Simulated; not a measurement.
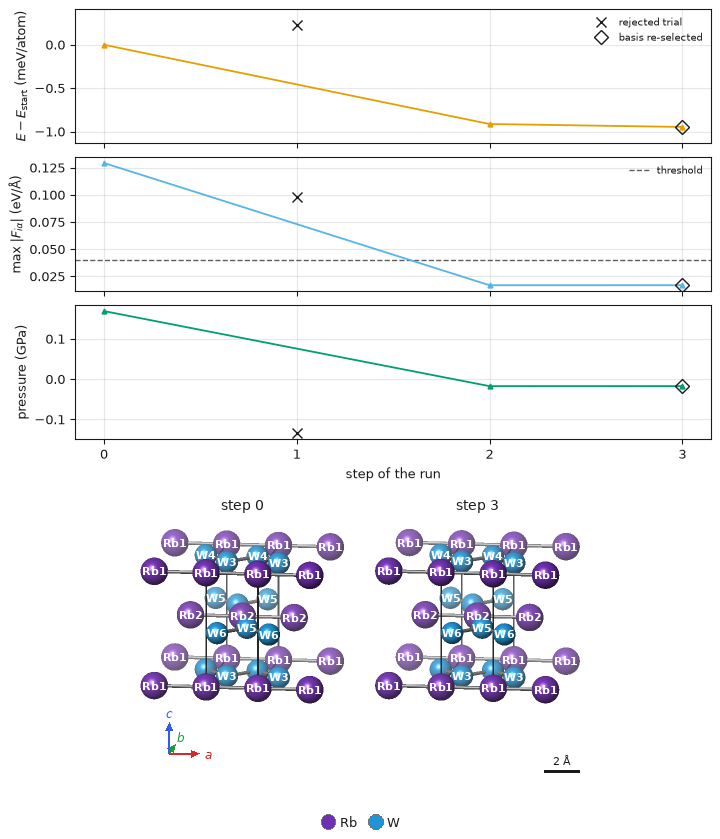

First and last geometry of a relaxation of solid RbW2 (built on the marcasite_58 type) (coarse preliminary run), with the history of the run. Style: ball-and-stick. Shown: the cell of the calculation, from a free direction.

Case: marcasite type (Pnnm, No. 58).

Method: DFT PBE, scalar-relativistic, plane waves, PAW.

The input:
```yaml
crystal:
  lattice:
    - [3.0130081194, 0.0, 0.0]
    - [0.0, 8.667573278, 0.0]
    - [0.0, 0.0, 6.7030963476]
  atoms:
    - { symbol: Rb, position: [0.0, 0.0, 0.0] }
    - { symbol: Rb, position: [0.5, 0.5, 0.5] }
    - { symbol: W, position: [0.246647024, 0.3946302934, 0.0] }
    - { symbol: W, position: [0.753352976, 0.6053697066, 0.0] }
    - { symbol: W, position: [0.746647024, 0.1053697066, 0.5] }
    - { symbol: W, position: [0.253352976, 0.8946302934, 0.5] }
basis:
  ecutwfc: 420
kpoints:
  mp_grid: { grid: [6, 2, 4] }
hamiltonian:
  xc: pbe
scf:
  occupations: { method: gaussian, width: 0.1 }
  lower_state_search: "off"
output:
  forces: true
  stress: true
  eigenvalues: true
relax:
  adjacent_minimum: "off"
  f_tol: 0.04
  max_steps: 70
  cell: { stress_tol: 0.4 }
```

Command:
```bash
dft run input.yaml --threads 1 --pin off --max-ram 2560MiB --backend cpu --events-out ev --progress --plain --runs-dir out
```

**Did the run converge, and what did it change?**

It converged. Over 1 accepted move (3 points after the start) the energy falls by 0.9 meV per atom. Largest force component: 0.13 eV/Å at the start, 0.017 eV/Å at the end. Pressure: 0.17 GPa at the start and −0.02 GPa at the end. The line search rejected the trial step at point 1 of the run. At 1 point the geometry stayed and the basis and grid were re-selected for the new cell (energy shift of less than 0.05 meV per atom at most each time). The largest moves relative to the cell, 0.005 Å, are those of W3, W4, W5 and W6. W5 goes along [−1 −3 0]. Rb stays in place. The volume changes by +0.8 %, with a 3.013 → 3.035 Å (+0.7 %), b 8.668 → 8.655 Å (−0.1 %), c 6.703 → 6.720 Å (+0.2 %). Near-neighbour distances that change, for instance: W3–W3 3.013 → 3.035 Å, Rb1–Rb1 3.013 → 3.035 Å, Rb1–W5 3.557 → 3.564 Å, W3–W4 2.355 → 2.351 Å. The space group stays Pnnm (No. 58). The run took 38 s on 1 thread of Arm Neoverse V2, on a shared host, peak memory 0.47 GiB.
